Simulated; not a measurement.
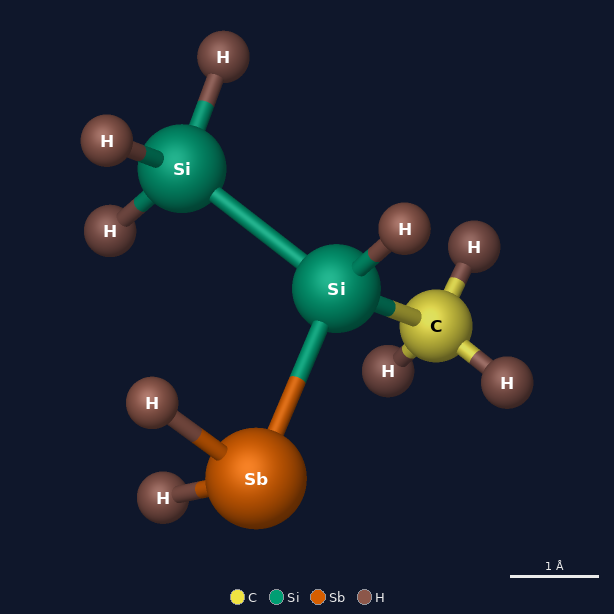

Simulated data, not a measurement (program: the program).

### Which formula does it have?

CH9SbSi2, 13 atoms: 1 carbon, 9 hydrogen, 1 antimony and 2 silicon.

### How many bonds of each kind are drawn?

4 Si–H, 3 C–H, 2 Sb–H, 1 C–Si, 1 Si–Si, 1 Sb–Si.

### What is its SMILES?

C[Si@@H]([SiH3])[SbH2]

### Name some functional groups or characteristic bonds that it holds.

Among them: Si–H bond.

Cost: a run of the PBE0-D4/def2-TZVP relaxation behind this (13 atoms in its input) took 65 s (wall time) on 4 threads of Arm Neoverse N1. The host was shared, and the program was a development build.
